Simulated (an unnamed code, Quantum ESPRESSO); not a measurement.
# Band offsets of the AlAs/GaAs(110) superlattice, 5 + 5 layers, a = 5.625 Å, part 4 of 7

How do the band edges meet in the AlAs/GaAs(110) superlattice, 5 + 5 layers, a = 5.625 Å?

Quantum ESPRESSO 7.5; plane-wave DFT, LDA, GBRV ultrasoft pseudopotentials; cross-check by the unnamed code with PAW datasets.

So far. Step 3 (Self-consistent run of bulk AlAs): The run needed 7 iterations to bring the estimated error under 1e-07 Ry.

## 8. Bands along a path of bulk GaAs

b.bands.in reads:

```
&control
  prefix = 'b.bands'
  outdir = './out'
  pseudo_dir = './pseudo'
  calculation = 'bands'
/
&system
  ibrav = 0
  nat = 4
  ntyp = 2
  ecutwfc = 40
  ecutrho = 200
  occupations = 'smearing'
  smearing = 'fd'
  degauss = 0.002
  nbnd = 32
/
&electrons
  conv_thr = 1e-07
  mixing_beta = 0.5
  electron_maxstep = 120
/
ATOMIC_SPECIES
  Ga  69.7230  ga_lda_v1.4.uspp.F.UPF
  As  74.9216  as_lda_v1.uspp.F.UPF
CELL_PARAMETERS angstrom
  5.62500000000000 0.00000000000000 0.00000000000000
  0.00000000000000 3.97747564417433 0.00000000000000
  0.00000000000000 0.00000000000000 3.97747564417433
ATOMIC_POSITIONS crystal
  Ga  0.000000000000 0.000000000000 0.000000000000
  As  0.250000000000 0.500000000000 0.000000000000
  Ga  0.500000000000 0.500000000000 0.500000000000
  As  0.750000000000 0.000000000000 0.500000000000
K_POINTS crystal_b
6
  0.0000000000 0.0000000000 0.0000000000 20
  1.0000000000 0.0000000000 0.0000000000 1
  0.0000000000 0.0000000000 0.0000000000 20
  0.5000000000 0.0000000000 0.5000000000 1
  0.0000000000 0.0000000000 0.0000000000 20
  0.0000000000 0.5000000000 0.5000000000 1
```

Command:

```bash
$ cp -r out/b.save out/b.bands.save
$ cp out/b.xml out/b.bands.xml
$ OMP_NUM_THREADS=1 mpirun -n 4 pw.x -nk 4 -in b.bands.in > b.bands.out
```

What it wrote:

```text
[banner, memory and clock lines left out]
Program PWSCF v.7.5 starts

          URL

     Atomic positions and unit cell read from directory:
     ./out/b.bands.save/

     Found identity + ( -0.5000 -0.5000 -0.5000) symmetry
     This is a supercell, fractional translations are disabled
     Message from routine setup:
     using ibrav=0 with symmetry is DISCOURAGED, use correct ibrav instead

     G-vector sticks info

     bravais-lattice index     =            0
     lattice parameter (alat)  =      10.6297  a.u.
     unit-cell volume          =     600.5293 (a.u.)^3
     number of atoms/cell      =            4
     number of atomic types    =            2
     number of electrons       =        48.00
     number of Kohn-Sham states=           32
     kinetic-energy cutoff     =      40.0000  Ry
     charge density cutoff     =     200.0000  Ry
     Exchange-correlation= SLA  PZ   NOGX NOGC
                           (   1   1   0   0   0   0   0)

     celldm(1)=  10.629709  celldm(2)=   0.000000  celldm(3)=   0.000000
     celldm(4)=   0.000000  celldm(5)=   0.000000  celldm(6)=   0.000000

     crystal axes: (cart. coord. in units of alat)
               a(1) = (   1.000000   0.000000   0.000000 )
               a(2) = (   0.000000   0.707107   0.000000 )
               a(3) = (   0.000000   0.000000   0.707107 )

     reciprocal axes: (cart. coord. in units 2 pi/alat)
               b(1) = (  1.000000  0.000000  0.000000 )
               b(2) = (  0.000000  1.414214  0.000000 )
               b(3) = (  0.000000  0.000000  1.414214 )

     PseudoPot. # 1 for Ga read from file:
     ./pseudo/ga_lda_v1.4.uspp.F.UPF
     Pseudo is Ultrasoft + core correction, Zval = 19.0
     Generated by new atomic code, or converted to UPF format
     Using radial grid of  871 points,  6 beta functions with:
                l(1) =   0
                l(2) =   0
                l(3) =   1
                l(4) =   1
                l(5) =   2
                l(6) =   2
     Q(r) pseudized with  8 coefficients,  rinner =    1.250   1.250   1.250
                                                       1.250   1.250

     PseudoPot. # 2 for As read from file:
     ./pseudo/as_lda_v1.uspp.F.UPF
     Pseudo is Ultrasoft + core correction, Zval =  5.0
     Generated by new atomic code, or converted to UPF format
     Using radial grid of  875 points,  6 beta functions with:
                l(1) =   0
                l(2) =   0
                l(3) =   1
                l(4) =   1
                l(5) =   2
                l(6) =   2
     Q(r) pseudized with  8 coefficients,  rinner =    1.300   1.300   1.300
                                                       1.300   1.300

     atomic species   valence    mass     pseudopotential
     Ga               19.00    69.72300     Ga( 1.00)
     As                5.00    74.92160     As( 1.00)

      8 Sym. Ops. (no inversion) found

   Cartesian axes

     site n.     atom                  positions (alat units)
         1        Ga     tau(   1) = (   0.0000000   0.0000000   0.0000000  )
         2        As     tau(   2) = (   0.2500000   0.3535534   0.0000000  )
         3        Ga     tau(   3) = (   0.5000000   0.3535534   0.3535534  )
         4        As     tau(   4) = (   0.7500000   0.0000000   0.3535534  )

     number of k points=    63  Fermi-Dirac smearing, width (Ry)=  0.0020
                       cart. coord. in units 2pi/alat
        k(    1) = (   0.0000000   0.0000000   0.0000000), wk =   0.0317460
        k(    2) = (   0.0500000   0.0000000   0.0000000), wk =   0.0317460
        k(    3) = (   0.1000000   0.0000000   0.0000000), wk =   0.0317460
        k(    4) = (   0.1500000   0.0000000   0.0000000), wk =   0.0317460
        k(    5) = (   0.2000000   0.0000000   0.0000000), wk =   0.0317460
        k(    6) = (   0.2500000   0.0000000   0.0000000), wk =   0.0317460
        k(    7) = (   0.3000000   0.0000000   0.0000000), wk =   0.0317460
        k(    8) = (   0.3500000   0.0000000   0.0000000), wk =   0.0317460
        k(    9) = (   0.4000000   0.0000000   0.0000000), wk =   0.0317460
        k(   10) = (   0.4500000   0.0000000   0.0000000), wk =   0.0317460
        k(   11) = (   0.5000000   0.0000000   0.0000000), wk =   0.0317460
        k(   12) = (   0.5500000   0.0000000   0.0000000), wk =   0.0317460
        k(   13) = (   0.6000000   0.0000000   0.0000000), wk =   0.0317460
        k(   14) = (   0.6500000   0.0000000   0.0000000), wk =   0.0317460
        k(   15) = (   0.7000000   0.0000000   0.0000000), wk =   0.0317460
        k(   16) = (   0.7500000   0.0000000   0.0000000), wk =   0.0317460
        k(   17) = (   0.8000000   0.0000000   0.0000000), wk =   0.0317460
        k(   18) = (   0.8500000   0.0000000   0.0000000), wk =   0.0317460
        k(   19) = (   0.9000000   0.0000000   0.0000000), wk =   0.0317460
        k(   20) = (   0.9500000   0.0000000   0.0000000), wk =   0.0317460
        k(   21) = (   1.0000000   0.0000000   0.0000000), wk =   0.0317460
        k(   22) = (   0.0000000   0.0000000   0.0000000), wk =   0.0317460
        k(   23) = (   0.0250000   0.0000000   0.0353553), wk =   0.0317460
        k(   24) = (   0.0500000   0.0000000   0.0707107), wk =   0.0317460
        k(   25) = (   0.0750000   0.0000000   0.1060660), wk =   0.0317460
        k(   26) = (   0.1000000   0.0000000   0.1414214), wk =   0.0317460
        k(   27) = (   0.1250000   0.0000000   0.1767767), wk =   0.0317460
        k(   28) = (   0.1500000   0.0000000   0.2121320), wk =   0.0317460
        k(   29) = (   0.1750000   0.0000000   0.2474874), wk =   0.0317460
        k(   30) = (   0.2000000   0.0000000   0.2828427), wk =   0.0317460
        k(   31) = (   0.2250000   0.0000000   0.3181981), wk =   0.0317460
        k(   32) = (   0.2500000   0.0000000   0.3535534), wk =   0.0317460
        k(   33) = (   0.2750000   0.0000000   0.3889087), wk =   0.0317460
        k(   34) = (   0.3000000   0.0000000   0.4242641), wk =   0.0317460
        k(   35) = (   0.3250000   0.0000000   0.4596194), wk =   0.0317460
        k(   36) = (   0.3500000   0.0000000   0.4949747), wk =   0.0317460
        k(   37) = (   0.3750000   0.0000000   0.5303301), wk =   0.0317460
        k(   38) = (   0.4000000   0.0000000   0.5656854), wk =   0.0317460
        k(   39) = (   0.4250000   0.0000000   0.6010408), wk =   0.0317460
        k(   40) = (   0.4500000   0.0000000   0.6363961), wk =   0.0317460
        k(   41) = (   0.4750000   0.0000000   0.6717514), wk =   0.0317460
        k(   42) = (   0.5000000   0.0000000   0.7071068), wk =   0.0317460
        k(   43) = (   0.0000000   0.0000000   0.0000000), wk =   0.0317460
[...]
8.0585   8.1324  11.7361  11.7670  11.7671  11.7934  14.7835  14.8184

          k = 0.5000 0.0000 0.7071 (  2520 PWs)   bands (ev):

   -86.8005 -86.8003 -86.8001 -86.7996 -86.7996 -86.7992  -7.7815  -7.7812
    -7.6752  -7.6750  -7.6747  -7.6747  -7.6076  -7.6073  -7.6070  -7.6068
    -3.9184  -3.9184   0.3827   0.3828   6.0000   6.0000   6.0003   6.0003
     8.0534   8.0534  11.7640  11.7640  11.7641  11.7641  14.7803  14.7803

          k = 0.0000 0.0000 0.0000 (  2541 PWs)   bands (ev):

   -86.8006 -86.8004 -86.8004 -86.7997 -86.7994 -86.7994  -7.8142  -7.6955
    -7.6955  -7.6953  -7.6432  -7.6432  -7.6394  -7.6116  -7.6113  -7.5973
    -5.7325  -3.1590   0.2071   4.4271   4.4271   7.1684   7.1690   7.1690
     7.5714   8.4821   8.7053  10.8559  10.8560  10.8560  14.5958  17.3654

          k = 0.0000 0.0354 0.0354 (  2537 PWs)   bands (ev):

   -86.8005 -86.8003 -86.8003 -86.7996 -86.7995 -86.7994  -7.8139  -7.6965
    -7.6952  -7.6950  -7.6437  -7.6436  -7.6387  -7.6116  -7.6113  -7.5975
    -5.7223  -3.1575   0.2113   4.4004   4.4051   6.8722   7.1333   7.1339
     7.8667   8.5336   8.7580  10.8157  10.9033  10.9034  14.6592  17.1899

          k = 0.0000 0.0707 0.0707 (  2559 PWs)   bands (ev):

   -86.8006 -86.8004 -86.8004 -86.7998 -86.7996 -86.7996  -7.8130  -7.6997
    -7.6944  -7.6942  -7.6449  -7.6445  -7.6373  -7.6119  -7.6112  -7.5979
    -5.6920  -3.1532   0.2234   4.3250   4.3431   6.4384   7.0335   7.0341
     8.2947   8.6840   8.9112  10.7032  11.0398  11.0399  14.8403  16.7232

          k = 0.0000 0.1061 0.1061 (  2571 PWs)   bands (ev):

   -86.8006 -86.8005 -86.8005 -86.7999 -86.7997 -86.7997  -7.8116  -7.7045
    -7.6929  -7.6927  -7.6470  -7.6454  -7.6355  -7.6125  -7.6108  -7.5987
    -5.6417  -3.1464   0.2426   4.2133   4.2520   5.9941   6.8826   6.8832
     8.7236   8.9226   9.1529  10.5395  11.2518  11.2519  15.1149  16.2080

          k = 0.0000 0.1414 0.1414 (  2587 PWs)   bands (ev):

   -86.8007 -86.8006 -86.8005 -86.7999 -86.7998 -86.7998  -7.8098  -7.7110
    -7.6908  -7.6907  -7.6496  -7.6462  -7.6335  -7.6134  -7.6102  -7.5998
    -5.5719  -3.1379   0.2676   4.0807   4.1452   5.5502   6.6964   6.6969
     9.1310   9.2359   9.4680  10.3499  11.5231  11.5232  15.4046  15.7679

          k = 0.0000 0.1768 0.1768 (  2581 PWs)   bands (ev):

   -86.8007 -86.8006 -86.8005 -86.7999 -86.7998 -86.7997  -7.8078  -7.7186
    -7.6883  -7.6881  -7.6526  -7.6468  -7.6313  -7.6146  -7.6095  -7.6010
    -5.4831  -3.1283   0.2962   3.9422   4.0351   5.1094   6.4891   6.4896
     9.4837   9.6111   9.8413  10.1704  11.8393  11.8394  15.1688  15.3038

          k = 0.0000 0.2121 0.2121 (  2587 PWs)   bands (ev):

   -86.8007 -86.8007 -86.8005 -86.7999 -86.7998 -86.7997  -7.8056  -7.7272
    -7.6853  -7.6851  -7.6556  -7.6473  -7.6291  -7.6161  -7.6087  -7.6025
    -5.3760  -3.1187   0.3260   3.8108   3.9325   4.6731   6.2716   6.2721
     9.6621  10.0368  10.1132  10.2590  12.1890  12.1891  14.6764  14.7962

          k = 0.0000 0.2475 0.2475 (  2577 PWs)   bands (ev):

   -86.8007 -86.8006 -86.8005 -86.7999 -86.7997 -86.7997  -7.8036  -7.7362
    -7.6819  -7.6817  -7.6584  -7.6477  -7.6270  -7.6177  -7.6078  -7.6040
    -5.2514  -3.1100   0.3540   3.6972   3.8451   4.2421   6.0520   6.0525
     9.5642  10.2626  10.5031  10.7066  12.5636  12.5638  14.0489  14.3604

          k = 0.0000 0.2828 0.2828 (  2581 PWs)   bands (ev):

   -86.8007 -86.8007 -86.8005 -86.7999 -86.7998 -86.7997  -7.8020  -7.7456
    -7.6781  -7.6779  -7.6607  -7.6480  -7.6252  -7.6197  -7.6067  -7.6054
    -5.1102  -3.1030   0.3769   3.6096   3.7789   3.8171   5.8363   5.8368
     9.3869  10.3980  10.9984  11.1626  12.9570  12.9571  13.4368  13.8143

          k = 0.0000 0.3182 0.3182 (  2565 PWs)   bands (ev):

   -86.8007 -86.8005 -86.8004 -86.7998 -86.7997 -86.7995  -7.8009  -7.7549
    -7.6742  -7.6740  -7.6622  -7.6481  -7.6238  -7.6218  -7.6064  -7.6057
    -4.9535  -3.0985   0.3921   3.3990   3.5545   3.7377   5.6288   5.6293
     9.2060  10.4302  11.4960  11.5747  12.8686  13.3475  13.3643  13.3644

          k = 0.0000 0.3536 0.3536 (  2555 PWs)   bands (ev):

   -86.8007 -86.8004 -86.8004 -86.7998 -86.7995 -86.7995  -7.8005  -7.7640
    -7.6701  -7.6699  -7.6626  -7.6482  -7.6240  -7.6233  -7.6068  -7.6046
    -4.7826  -3.0970   0.3974   2.9889   3.5356   3.7238   5.4325   5.4330
     9.0371  10.3550  11.7754  11.8111  12.5299  13.1285  13.7821  13.7822

          k = 0.0000 0.3889 0.3889 (  2549 PWs)   bands (ev):

   -86.8006 -86.8003 -86.8003 -86.7998 -86.7996 -86.7995  -7.8009  -7.7727
    -7.6659  -7.6658  -7.6621  -7.6481  -7.6262  -7.6238  -7.6065  -7.6035
    -4.5993  -3.0985   0.3921   2.5884   3.5544   3.7377   5.2500   5.2505
     8.8856  10.1998  11.4961  11.5747  12.8685  13.3475  14.2075  14.2076

          k = 0.0000 0.4243 0.4243 (  2557 PWs)   bands (ev):

   -86.8007 -86.8003 -86.8003 -86.7999 -86.7996 -86.7995  -7.8020  -7.7809
    -7.6619  -7.6618  -7.6605  -7.6480  -7.6284  -7.6251  -7.6055  -7.6024
    -4.4055  -3.1030   0.3770   2.1996   3.6095   3.7789   5.0830   5.0834
     8.7542   9.9983  10.9986  11.1626  13.4366  13.8144  14.6378  14.6380

          k = 0.0000 0.4596 0.4596 (  2557 PWs)   bands (ev):

   -86.8007 -86.8004 -86.8003 -86.7999 -86.7995 -86.7995  -7.8037  -7.7883
    -7.6585  -7.6580  -7.6577  -7.6477  -7.6306  -7.6269  -7.6041  -7.6014
    -4.2043  -3.1100   0.3541   1.8254   3.6970   3.8452   4.9329   4.9334
     8.6446   9.7776  10.5032  10.7065  14.0487  14.3605  15.0705  15.0707

          k = 0.0000 0.4950 0.4950 (  2554 PWs)   bands (ev):

   -86.8007 -86.8003 -86.8003 -86.7999 -86.7995 -86.7995  -7.8058  -7.7950
    -7.6556  -7.6544  -7.6541  -7.6473  -7.6326  -7.6289  -7.6027  -7.6004
    -3.9994  -3.1187   0.3262   1.4699   3.8106   3.9325   4.8009   4.8014
     8.5580   9.5563  10.0369  10.2590  14.6763  14.9316  15.5022  15.5023

          k = 0.0000 0.5303 0.5303 (  2556 PWs)   bands (ev):

   -86.8007 -86.8003 -86.8003 -86.7999 -86.7995 -86.7995  -7.8079  -7.8008
    -7.6525  -7.6512  -7.6509  -7.6468  -7.6345  -7.6311  -7.6013  -7.5996
    -3.7963  -3.1283   0.2964   1.1386   3.9419   4.0352   4.6879   4.6884
     8.4950   9.3460   9.6112   9.8413  15.3037  15.5025  15.9277  15.9279

          k = 0.0000 0.5657 0.5657 (  2578 PWs)   bands (ev):

   -86.8008 -86.8005 -86.8004 -86.8000 -86.7997 -86.7996  -7.8100  -7.8056
    -7.6495  -7.6484  -7.6482  -7.6461  -7.6361  -7.6333  -7.6000  -7.5989
    -3.6024  -3.1379   0.2678   0.8393   4.0803   4.1452   4.5945   4.5950
     8.4560   9.1543   9.2361   9.4680  15.9122  16.0521  16.3387  16.3389

          k = 0.0000 0.6010 0.6010 (  2562 PWs)   bands (ev):

   -86.8007 -86.8004 -86.8003 -86.8000 -86.7996 -86.7995  -7.8118  -7.8094
    -7.6469  -7.6462  -7.6459  -7.6453  -7.6374  -7.6353  -7.5990  -7.5983
    -3.4278  -3.1465   0.2428   0.5825   4.2129   4.2521   4.5214   4.5219
     8.4407   8.9228   8.9865   9.1530  16.4729  16.5542  16.7207  16.7209

          k = 0.0000 0.6364 0.6364 (  2558 PWs)   bands (ev):

   -86.8007 -86.8004 -86.8002 -86.8000 -86.7996 -86.7994  -7.8132  -7.8121
    -7.6449  -7.6445  -7.6445  -7.6441  -7.6384  -7.6371  -7.5982  -7.5978
    -3.2861  -3.1532   0.2236   0.3817   4.3246   4.3432   4.4689   4.4693
     8.4470   8.6842   8.8476   8.9113  16.9401  16.9730  17.0481  17.0482

          k = 0.0000 0.6718 0.6718 (  2572 PWs)   bands (ev):

   -86.8008 -86.8004 -86.8004 -86.8000 -86.7997 -86.7996  -7.8141  -7.8138
    -7.6437  -7.6436  -7.6435  -7.6431  -7.6390  -7.6385  -7.5978  -7.5975
    -3.1921  -3.1576   0.2115   0.2523   4.4000   4.4051   4.4373   4.4377
     8.4680   8.5338   8.7464   8.7580  17.2543  17.2606  17.2795  17.2797

          k = 0.0000 0.7071 0.7071 (  2596 PWs)   bands (ev):

   -86.8009 -86.8006 -86.8006 -86.8001 -86.7998 -86.7998  -7.8144  -7.8144
    -7.6434  -7.6432  -7.6432  -7.6427  -7.6393  -7.6390  -7.5977  -7.5974
    -3.1590  -3.1590   0.2073   0.2074   4.4267   4.4267   4.4271   4.4272
     8.4822   8.4822   8.7054   8.7054  17.3651  17.3651  17.3652  17.3653

     XML data file, pseudopotentials, collected wavefunctions

```

This step gave:

```
valence top, on the run's zero       : 7.169 eV
conduction bottom, on the run's zero : 7.571 eV
gap by band count                    : 0.4024 eV
```

Band numbers count within the set of bands kept for display; the cell holds two formula units, so the X point along 001 folds onto the zone centre. The electronic bands at the labelled points (eV, zero at the Fermi level, which the smearing puts inside the gap; v1 is the highest filled band, c1 the lowest empty one):

| point | v4 | v3 | v2 | v1 | c1 | c2 | c3 | c4 |
| --- | --- | --- | --- | --- | --- | --- | --- | --- |
| L | -1.39 | -1.39 | -1.39 | -1.39 | 0.67 | 0.67 | 4.38 | 4.38 |
| Γ | -2.96 | -0.22 | -0.22 | -0.22 | 0.18 | 1.10 | 1.32 | 3.47 |
| X | -2.96 | -2.96 | -2.96 | -2.96 | 1.10 | 1.10 | 1.32 | 1.32 |

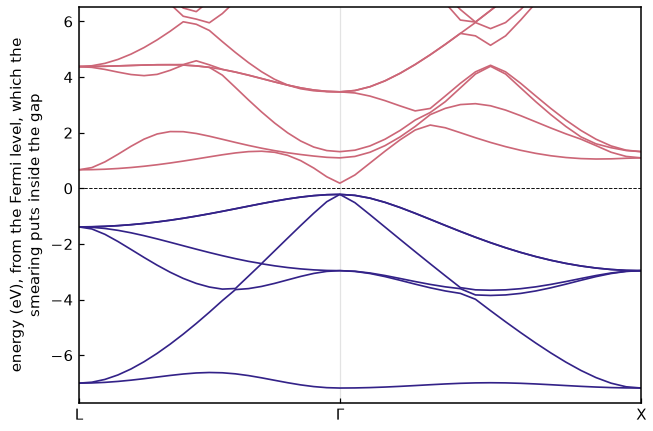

Electronic bands along the path; lines of filled and empty bands in two colours.

## 9. Electrostatic potential of bulk GaAs

b.pot.in reads:

```
&inputpp
  prefix = 'b'
  outdir = './out'
  filplot = 'b.pot.dat'
  plot_num = 11
/
```

Command:

```bash
$ OMP_NUM_THREADS=1 mpirun -n 4 pp.x -in b.pot.in > b.pot.out
```

## 10. Planar and running averages of bulk GaAs

b.avg.in reads:

```
1
b.pot.dat
1.0
40
3
7.5163396349
```

Command:

```bash
$ OMP_NUM_THREADS=1 average.x < b.avg.in > b.avg.out
```

This step gave:

| Property | Result |
| --- | --- |
| average.x's running mean over the crystal, on the run's own zero | 9.653 eV |
| mean potential by an exact Fourier window over the crystal, on the run's own zero | 9.653 eV |

[end of part 4 of 7]

[Logs are printed without paths, hosts, clocks, repeated set-up lines and the standing remarks that a program may print on its own settings, such as how far it seeks lower states.]

[Hosts, paths, dates, database ids (printed as entryN), source tags and the programs' standing remarks are cut or masked in the printed files.]

[Maps of the electrostatic potential energy from the unnamed code leave out the sawtooth potential of an applied field or a dipole correction, so their vacuum need not be flat; planar profiles and work functions include it.]
